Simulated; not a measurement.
## Geometry relaxation, with input and output: AcSi$_{2}$

System: AcSi$_{2}$ (P6/mmm, 3 atoms in the cell).
Method: DFT PBE, scalar-relativistic, plane waves, PAW, no spin polarisation.

The structure was built on a prototype by a generator; it need not be a known phase. Figures and captions count atoms from 1; the log counts them from 0 in places.

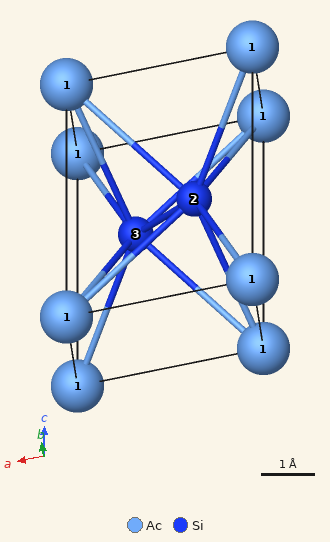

The input geometry (ball-and-stick view of the cell of the calculation, seen at an oblique angle; atoms are numbered from 1 in the order of the input). Near neighbours in the crystal (not all of them lie inside the picture): Ac has 12 Si at 3.35 Å; Si has 6 Ac at 3.35 Å and 3 Si at 2.42 Å.

## Results in brief

- outcome: converged
- space group (tolerance 0.01 Å): P6/mmm (191)
- electrons treated: 29
- free energy: −17307.7951 eV
- Fermi energy: 12.299 eV
- gap on the k-point mesh: none (metallic)
- pressure: 0.84 GPa
- final volume: 70.25 Å³
- largest force (length of the vector) at the end: under 0.001 eV/Å
- final cell: a = 4.203 Å, b = 4.203 Å, c = 4.593 Å, α = 90.00°, β = 90.00°, γ = 120.00°
- hardware: 2 threads of Intel Xeon (Granite Rapids), 192 GiB of memory available, shared host
- wall time: 12 s (CPU time 24 s)
- peak memory: 0.63 GiB

Spin–orbit coupling is left out, which matters for Ac.

## Input file
```yaml
crystal:
  lattice:
    - [4.187196393, 0.0, 0.0]
    - [-2.0935981965, 3.626218447, 0.0]
    - [0.0, 0.0, 4.6268545815]
  atoms:
    - { symbol: Ac, position: [0.0, 0.0, 0.0] }
    - { symbol: Si, position: [0.3333333333, 0.6666666667, 0.5] }
    - { symbol: Si, position: [0.6666666667, 0.3333333333, 0.5] }
basis:
  ecutwfc: 600
  ecutrho_ratio: 5
kpoints:
  mp_grid: { grid: [10, 10, 8] }
hamiltonian:
  xc: pbe
scf:
  occupations: { method: gaussian, width: 0.05 }
output:
  forces: true
  stress: true
  eigenvalues: true
relax:
  f_tol: 0.01
  max_steps: 40
  cell: { stress_tol: 0.1, fix: [volume] }
```

Run as:
```bash
dft run input.yaml --threads 2 --pin off --max-ram 3072MiB --backend cpu --events-out ev --progress --plain --runs-dir out
```

## The program's output
```
Engine: dft, x86_64-unknown-linux-gnu
Pseudopotentials: kind: paw
Pseudopotential: Ac, paw, valence charge 21, recommended cutoff 590 eV (normal), Ac.paw
Pseudopotential: Si, paw, valence charge 4, recommended cutoff 420 eV (normal), Si.paw
Functional definition: PBE
  parameter kappa = 0.804
  parameter beta = 0.06672455060314922
  exchange = pbe_x(kappa = kappa, mu = beta*pi^2/3)
  correlation = pbe_c(beta = beta)
Crystal: 3 atoms, lattice volume = 70.253 Å³
Basis set: ecut = 600 eV, 2365 PW (Γ), exchange–correlation on 80×80×90 points (8 copies of the dense FFT grid, shifted against one another)
Bands: 19, of which v1, the nominal top of the filled ones, is band 15 counted from 1 (14 counted from 0)
Symmetry: 24 space group operations
Space group: P6/mmm (ITA 191), of the structure as read, at distance tolerance 4.1e-5 Å
k-points: 70 of 800
Non-local potential: Ac, projectors of the file, l = 0: 3, l = 1: 3, l = 2: 3, l = 3: 3
Non-local potential: Si, projectors of the file, l = 0: 2, l = 1: 2, l = 2: 2
PAW form: soft (Blöchl's): semilocal exchange-correlation on the pseudo side does not see the compensation charge
PAW one-centre angular grid: Ac, 590 points (default); XC on 64 Gauss nodes
PAW one-centre angular grid: Si, 110 points (default); XC on 64 Gauss nodes
Initial density: superposition of atomic densities (chi_scale 0.1, normalization cell, long waves kept (reshape's long-wave potential 0.00 eV rms))
Initial wavefunctions: pseudopotential atomic-orbital guess
Functional: x = pbe(κ = 0.804, μ = 0.2195149727645171), c = pbe(β = 0.06672455060314922)
SCF iter   1: F=—  HF=-17307.837728 eV  |F-HF|=—  |Δ(HF+E_count)|=         —  Δρ=2.00e-2  dr2=2.53e-1  ethr=3.10e-3  ⟨swp⟩=10.2  Hψ=9039  notcnv=0
preconditioner: auto → Kerker (q_TF=auto, 2.354 Å⁻¹)  [metal: Δε(μ)=0.024 eV  Ē_g=10.526 eV  σ=0.050 eV  W_gap=0.26  n_scr=20 (ndim 8)  ℏωp=18.3 eV  f_vac=0.000  D(μ)=2.50/eV (n_scr^D=20)]
SCF iter   2: F=—  HF=-17307.811266 eV  |F-HF|=—  |Δ(HF+E_count)|=   2.65e-2  Δρ=1.28e-2  dr2=1.03e-1  ethr=8.72e-4  ⟨swp⟩=2.0  Hψ=2033  notcnv=0  defer=10
SCF iter   3: F=—  HF=-17307.793826 eV  |F-HF|=—  |Δ(HF+E_count)|=   1.74e-2  Δρ=1.12e-3  dr2=1.47e-3  ethr=3.56e-4  ⟨swp⟩=3.0  Hψ=2200  notcnv=0  defer=16
SCF iter   4: F=—  HF=-17307.793675 eV  |F-HF|=—  |Δ(HF+E_count)|=   1.51e-4  Δρ=2.70e-4  dr2=8.27e-5  ethr=5.07e-6  ⟨swp⟩=2.2  Hψ=1643  notcnv=0  defer=16
SCF iter   5: F=—  HF=-17307.793675 eV  |F-HF|=—  |Δ(HF+E_count)|=   1.76e-7  Δρ=5.64e-5  dr2=1.72e-6  ethr=2.85e-7  ⟨swp⟩=2.0  Hψ=1717  notcnv=0  defer=16
SCF iter   6: F=—  HF=-17307.793676 eV  |F-HF|=—  |Δ(HF+E_count)|=   7.99e-7  Δρ=1.46e-5  dr2=1.42e-7  ethr=3.45e-10  ⟨swp⟩=10.0  Hψ=8118  notcnv=0
SCF iter   7: F=-17307.793676 eV  HF=-17307.793676 eV  |F-HF|=4.58e-10  |Δ(HF+E_count)|=   4.96e-8  Δρ=2.27e-6  dr2=3.89e-9  ethr=3.45e-10  ⟨swp⟩=4.0  Hψ=4320  notcnv=0
SCF 1 converged in 7 iterations: F = -17307.793676 eV  dr2 = 3.89e-9
  greatest PAW one-centre occupation: 0.994 electrons in one spin orbital (limit 2), on the Ac atom at site 0 (counted from 0), in its partial waves of l = 2
relax step   1: F+E_penalty+E_count = -17307.79367598 eV  Δ(F+E_penalty+E_count) = +0.000e0 eV  max|allowed force component| = 9.869e-17 eV/Å  Δτ_max = 0.0000 Å  P = +0.766 GPa  Ω = 70.253 Å³  fix = [volume]  reactions: volume +0.766 GPa  (7 SCF iters, dr2 threshold 1.00e-7 eV, accepted)
Initial density: handed on by an earlier stage of this run
Initial wavefunctions: those handed on with the density
iter 1 solved again at ethr=4.09e-7 eV; its pass at ethr=3.10e-3 eV (dr2=1.19e-4 eV) is discarded
SCF iter   1: F=—  HF=-17307.795071 eV  |F-HF|=—  |Δ(HF+E_count)|=         —  Δρ=3.89e-4  dr2=1.59e-4  ethr=4.09e-7  ⟨swp⟩=3.1  Hψ=11176  notcnv=0
preconditioner: auto → Kerker (q_TF=auto, 2.354 Å⁻¹)  [metal: Δε(μ)=0.040 eV  Ē_g=10.512 eV  σ=0.050 eV  W_gap=0.38  n_scr=20 (ndim 8)  ℏωp=18.3 eV  f_vac=0.000  D(μ)=2.19/eV (n_scr^D=20)]
SCF iter   2: F=—  HF=-17307.795044 eV  |F-HF|=—  |Δ(HF+E_count)|=   2.66e-5  Δρ=2.43e-4  dr2=6.82e-5  ethr=4.09e-7  ⟨swp⟩=1.2  Hψ=1341  notcnv=0
SCF iter   3: F=—  HF=-17307.795023 eV  |F-HF|=—  |Δ(HF+E_count)|=   2.06e-5  Δρ=3.12e-5  dr2=1.22e-6  ethr=2.35e-7  ⟨swp⟩=2.1  Hψ=1866  notcnv=0
SCF iter   4: F=-17307.795023 eV  HF=-17307.795023 eV  |F-HF|=1.18e-8  |Δ(HF+E_count)|=   1.48e-7  Δρ=8.68e-6  dr2=6.72e-8  ethr=1.03e-9  ⟨swp⟩=8.1  Hψ=7329  notcnv=0
SCF 2 converged in 4 iterations: F = -17307.795023 eV  dr2 = 6.72e-8
relax step   2: F+E_penalty+E_count = -17307.79502331 eV  Δ(F+E_penalty+E_count) = -1.347e-3 eV  max|allowed force component| = 2.005e-16 eV/Å  Δτ_max = 0.0000 Å  P = +0.822 GPa  Ω = 70.253 Å³  energy of the carried Pulay correction = +1.346e-7 eV  fix = [volume]  reactions: volume +0.822 GPa  (4 SCF iters, dr2 threshold 3.00e-7 eV, accepted)
iter 1 solved again at ethr=5.57e-8 eV; its pass at ethr=3.10e-3 eV (dr2=1.62e-5 eV) is discarded
SCF iter   1: F=—  HF=-17307.795124 eV  |F-HF|=—  |Δ(HF+E_count)|=         —  Δρ=1.34e-4  dr2=2.12e-5  ethr=5.57e-8  ⟨swp⟩=3.1  Hψ=11043  notcnv=0
preconditioner: auto → Kerker (q_TF=auto, 2.354 Å⁻¹)  [metal: Δε(μ)=0.047 eV  Ē_g=10.510 eV  σ=0.050 eV  W_gap=0.43  n_scr=20 (ndim 8)  ℏωp=18.3 eV  f_vac=0.000  D(μ)=2.23/eV (n_scr^D=20)]
SCF iter   2: F=—  HF=-17307.795121 eV  |F-HF|=—  |Δ(HF+E_count)|=   3.06e-6  Δρ=8.49e-5  dr2=9.32e-6  ethr=5.57e-8  ⟨swp⟩=1.1  Hψ=1338  notcnv=0
SCF iter   3: F=—  HF=-17307.795118 eV  |F-HF|=—  |Δ(HF+E_count)|=   2.97e-6  Δρ=1.19e-5  dr2=1.66e-7  ethr=3.21e-8  ⟨swp⟩=2.0  Hψ=1861  notcnv=0
SCF iter   4: F=-17307.795118 eV  HF=-17307.795118 eV  |F-HF|=6.62e-10  |Δ(HF+E_count)|=   1.56e-8  Δρ=2.73e-6  dr2=6.86e-9  ethr=1.99e-10  ⟨swp⟩=7.2  Hψ=6693  notcnv=0
SCF 3 converged in 4 iterations: F = -17307.795118 eV  dr2 = 6.86e-9
relax step   3: F+E_penalty+E_count = -17307.79511752 eV  Δ(F+E_penalty+E_count) = -9.422e-5 eV  max|allowed force component| = 1.542e-16 eV/Å  Δτ_max = 0.0000 Å  P = +0.841 GPa  Ω = 70.253 Å³  energy of the carried Pulay correction = +1.806e-7 eV  fix = [volume]  reactions: volume +0.841 GPa  (4 SCF iters, dr2 threshold 5.77e-8 eV, accepted)
Initial wavefunctions: pseudopotential atomic-orbital guess (no wavefunctions were taken with the density)
iter 1 solved again at ethr=1.56e-7 eV; its pass at ethr=3.10e-3 eV (dr2=4.53e-5 eV) is discarded
SCF iter   1: F=—  HF=-17307.795103 eV  |F-HF|=—  |Δ(HF+E_count)|=         —  Δρ=4.20e-5  dr2=2.16e-8  ethr=1.56e-7  ⟨swp⟩=4.5  Hψ=13668  notcnv=0
eigensolver tolerance schedule: the retry pair's looser diagonalisation over-reported the residual by 2093.71 of it (diagonalisation noise at 0.12 of the residual, at the tolerance the schedule requests for it); recorded, not acted on — ethr = c·dr2/N_el stays at c = 1.0e-1
preconditioner: auto → Kerker (q_TF=auto, 2.354 Å⁻¹)  [metal: Δε(μ)=0.046 eV  Ē_g=10.510 eV  σ=0.050 eV  W_gap=0.42  n_scr=20 (ndim 8)  ℏωp=18.3 eV  f_vac=0.000  D(μ)=2.23/eV (n_scr^D=20)]
SCF iter   2: F=—  HF=-17307.795115 eV  |F-HF|=—  |Δ(HF+E_count)|=   1.15e-5  Δρ=2.12e-5  dr2=7.20e-9  ethr=7.46e-11  ⟨swp⟩=2.7  Hψ=2729  notcnv=0
SCF iter   3: F=—  HF=-17307.795118 eV  |F-HF|=—  |Δ(HF+E_count)|=   2.73e-6  Δρ=9.92e-7  dr2=4.87e-10  ethr=2.48e-11  ⟨swp⟩=1.0  Hψ=1339  notcnv=0
SCF iter   4: F=-17307.795118 eV  HF=-17307.795118 eV  |F-HF|=1.13e-10  |Δ(HF+E_count)|=   4.12e-9  Δρ=1.72e-7  dr2=9.15e-12  ethr=1.00e-12  ⟨swp⟩=8.2  Hψ=6805  notcnv=0
SCF 4 converged in 4 iterations: F = -17307.795118 eV  dr2 = 9.15e-12
relax step   4: F+E_penalty+E_count = -17307.79511771 eV  Δ(F+E_penalty+E_count) = -1.827e-7 eV  max|allowed force component| = 2.591e-16 eV/Å  Δτ_max = 0.0000 Å  P = +0.841 GPa  Ω = 70.253 Å³  fix = [volume]  reactions: volume +0.841 GPa  stress off target by 1.32e-3 GPa on what of the cell is left free  SCF on the basis re-selected at this cell (its energy is not comparable with the rows above)  (4 SCF iters)
```

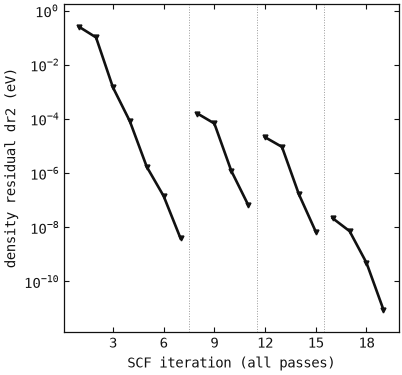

Convergence of the self-consistent field: density residual dr2 against the SCF iteration. The dotted lines part the SCF passes of the relaxation: geometry steps, rejected trials and re-solves on a re-selected basis. The passes take 7, 4, 4 and 4 iterations.

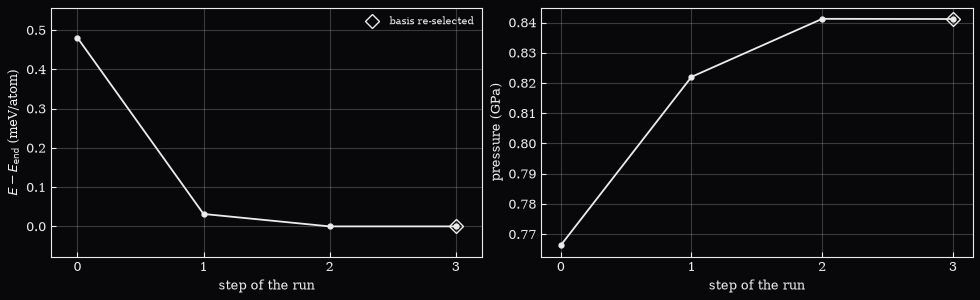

Progress of the relaxation, step by step (the first geometry is step 0 here and step 1 in the log).

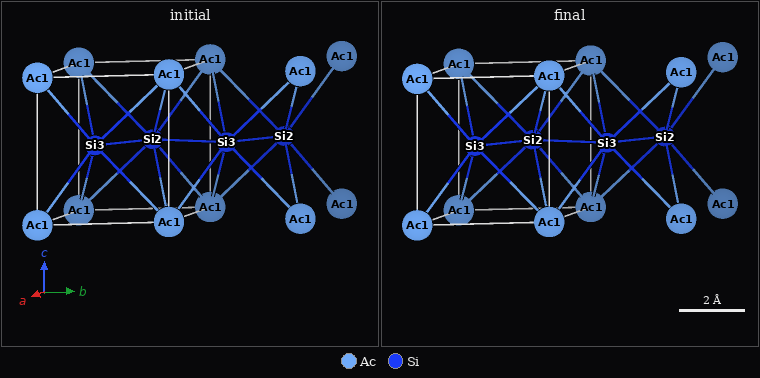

Before (left) and after (right) the relaxation, at one scale (ball-and-stick view of the cell of the calculation, repeated 1 × 2 × 1, seen slightly off an axis). Over 2 geometry steps the energy falls by 0.5 meV per atom. All forces vanish by symmetry, so only the cell relaxes. The pressure goes from 0.77 to 0.84 GPa. No atom moves by more than 0.005 Å relative to the cell. The drawn cell changes at constant volume: a = b 4.187 → 4.203 Å (+0.4 %), c 4.627 → 4.593 Å (−0.7 %). Among the contacts that change: Si2–Si3 2.417 → 2.426 Å, Ac1–Si2 3.346 → 3.341 Å. The space group stays P6/mmm (No. 191). A last SCF at the same geometry on a re-selected plane-wave basis shifts the energy by next to nothing (0.0 meV per atom). (Atoms are counted from 1 in the order of the input.)

```
basis re-selected at this cell: Δ(F+E_penalty+E_count) = -1.827e-7 eV, ΔP = -0.000 GPa vs the last step (what re-selecting the basis moved, of the pressure what is left beyond the Pulay correction that the steps carried, after the strain that the cell walked since its last selection, with what the two solves' SCF thresholds leave and, on support functions, any second-order correction that the steps lacked; it is no measure of the basis error at this ecutwfc). This SCF's stress stands 1.32e-3 GPa from its target on what of the cell is left free (relax.cell.stress_tol is 1.00e-1 GPa) and its largest allowed force component is 2.59e-16 eV/Å (relax.f_tol is 1.00e-2 eV/Å): within both
SCF converged after 4 iterations
Free energy (F): -17307.795118 eV
Harris-Foulkes:  -17307.795118 eV  (|F-HF|=1.13e-10)
Internal energy: -17307.792336 eV  (E = F + TS)
E sigma→0 (E₀):  -17307.793727 eV
Entropy (-TS):   -0.002781 eV (-0.927 meV/atom)
Fermi energy:    12.299298 eV
--- Per-component energies (eV) ---
  E_band       = -592.329658
  E_kinetic    = 478.891871
  E_local      = -3542.859354  (includes V_loc(G=0)·N_el)
  E_nonlocal   = 682.238193
  E_hartree    = 1274.640593
  E_xc         = -729.884278
  E_vxc        = -318.203879  (∫ρ·V_xc dr)
  E_paw        = -12676.265787  (= ΣΔE_a)
  E_vpaw       = -441.678236  (= ΣTr[D̂ρ^β])
  E_aug_tail   = 0.000647  (compensation charges beyond the density's cutoff)
  E_ewald      = -2794.554221
  E_smearing   = -0.002781  (= −TS)
  E_closure    = -0.000000  (closes the sum)
  Σ components = -17307.795118   (vs F -17307.795118, Δ=0.00e0)
--- Forces (eV/Å), atoms counted from 1 ---
  atom   1  Ac     0.00000000     0.00000000     0.00000000
  atom   2  Si     0.00000000    -0.00000000    -0.00000000
  atom   3  Si     0.00000000     0.00000000     0.00000000
  max |Σ_I F_I| component: 5.55e-17 eV/Å
--- Stress (GPa, compression-positive) ---
        0.841810      -0.000000      -0.000000
        0.000000       0.841810       0.000000
       -0.000000       0.000000       0.839837
  P = ⅓ Tr σ = 0.8412 GPa (8.412 kbar)
--- Band table (eV; the first three rows and the last of 70) ---
  k-point 0: bands = ["-61.8404", "-61.8395", "-61.8395", "-61.8338", "-61.8338", "-22.6787", "-2.6195", "-2.2116", "-2.2116", "1.0452", "9.4261", "9.4261", "10.2503", "10.6819", "10.8321", "13.4133", "13.4133", "15.8051", "15.8051"]
  k-point 1: bands = ["-61.8404", "-61.8395", "-61.8395", "-61.8338", "-61.8338", "-22.6777", "-2.7338", "-2.2067", "-2.2067", "1.2651", "9.4202", "9.4747", "9.4747", "10.7540", "11.5808", "13.0532", "13.0532", "15.1402", "15.1402"]
  k-point 2: bands = ["-61.8404", "-61.8395", "-61.8395", "-61.8338", "-61.8338", "-22.6753", "-2.9748", "-2.1948", "-2.1948", "1.7923", "8.3689", "9.6023", "9.6023", "10.9531", "12.4654", "12.4654", "12.5698", "14.2906", "14.2906"]
  k-point 69: bands = ["-61.8404", "-61.8395", "-61.8395", "-61.8337", "-61.8337", "-22.6344", "-2.7730", "-2.7605", "-2.6294", "3.3619", "4.0749", "8.3853", "10.5234", "10.5840", "14.2307", "14.2330", "15.0415", "16.2840", "16.3709"]
--- Relaxed structure (3 steps of the walk, 3 accepted, 1 SCFs on fresh bases) ---
  F+E_penalty+E_count = -17307.79511771 eV   max|allowed force component| = 2.591e-16 eV/Å   (the final SCF, on the basis selected at the relaxed cell)
  cell:  # Å, volume = 70.2527 Å³
    - [4.202631973792293, -2.6058425544953116e-33, 2.845678843825131e-19]
    - [-2.1013159868961466, 3.639586052060863, -1.4228394219125654e-19]
    - [3.1444768671446764e-19, 0.0, 4.5929296342719805]
  atoms:
    - { symbol: Ac, position: [1.3288024518189154e-34, 1.4310531246004142e-34, -5.795634610449096e-70] }
    - { symbol: Si, position: [0.33333333333333326, 0.6666666666666665, 0.49999999999999994] }
    - { symbol: Si, position: [0.6666666666666666, 0.33333333333333326, 0.49999999999999994] }
```

## Trajectory as extended XYZ (Å, eV, eV/Å), 4 frames, from step=1 to step=4
```
3
Lattice="4.1872 0.0000 0.0000 -2.0936 3.6262 0.0000 0.0000 0.0000 4.6269" Properties=species:S:1:pos:R:3:forces:R:3 step=1 energy=-17307.79368 pressure_GPa=0.77
Ac    0.0000    0.0000    0.0000    0.0000   0.0000   0.0000
Si    0.0000    2.4175    2.3134    0.0000   0.0000   0.0000
Si    2.0936    1.2087    2.3134    0.0000   0.0000   0.0000
3
Lattice="4.1987 0.0000 0.0000 -2.0993 3.6362 0.0000 0.0000 0.0000 4.6016" Properties=species:S:1:pos:R:3:forces:R:3 step=2 energy=-17307.79502 pressure_GPa=0.82
Ac    0.0000    0.0000    0.0000    0.0000   0.0000   0.0000
Si    0.0000    2.4241    2.3008    0.0000   0.0000   0.0000
Si    2.0993    1.2121    2.3008    0.0000   0.0000   0.0000
3
Lattice="4.2026 0.0000 0.0000 -2.1013 3.6396 0.0000 0.0000 0.0000 4.5929" Properties=species:S:1:pos:R:3:forces:R:3 step=3 energy=-17307.79512 pressure_GPa=0.84
Ac    0.0000    0.0000    0.0000    0.0000   0.0000   0.0000
Si    0.0000    2.4264    2.2965    0.0000   0.0000   0.0000
Si    2.1013    1.2132    2.2965    0.0000   0.0000   0.0000
3
Lattice="4.2026 0.0000 0.0000 -2.1013 3.6396 0.0000 0.0000 0.0000 4.5929" Properties=species:S:1:pos:R:3:forces:R:3 step=4 energy=-17307.79512 pressure_GPa=0.84
Ac    0.0000    0.0000    0.0000    0.0000   0.0000   0.0000
Si    0.0000    2.4264    2.2965    0.0000   0.0000   0.0000
Si    2.1013    1.2132    2.2965    0.0000   0.0000   0.0000
```
